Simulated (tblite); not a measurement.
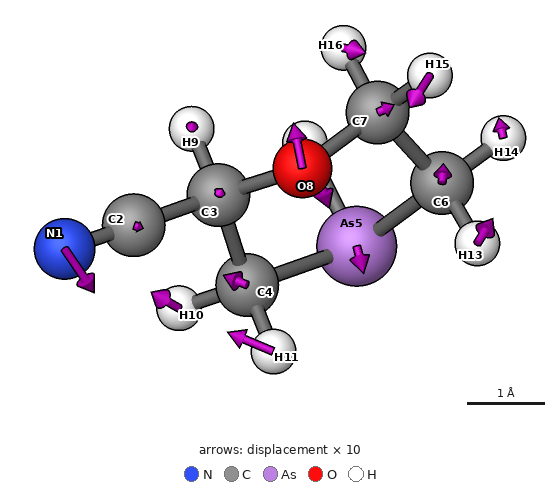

A relaxation of C₅H₈AsNO. The starting structure is drawn; purple arrows show the displacements, 10 times their true length. The two geometries are superimposed by the best rigid fit.

Style: ball-and-stick. Shown from a free direction.

All numbers below come from tblite, GFN2-xTB geometry optimisation, gas phase. 

> What did the optimiser do to the structure, and how much energy did it gain?

After 39 geometry steps the energy has fallen by 3.41 kcal/mol. An H atom moves most after the best rigid fit: 0.097 Å. Largest moves by element: H 0.097 Å, N 0.078 Å, O 0.063 Å, As 0.040 Å, C 0.039 Å. Some distances before and after: As–H 1.558 → 1.517 Å, C–H 1.130 → 1.104 Å, C–N 1.166 → 1.142 Å, C–H 1.115 → 1.095 Å. Bond angles that change, for instance: O–C–H 108.2° → 104.5°, As–C–H 106.9° → 110.3°, C–C–O 110.3° → 113.5°. Cost: 0.43 s on 1 thread of Arm Neoverse N1, on a shared host.
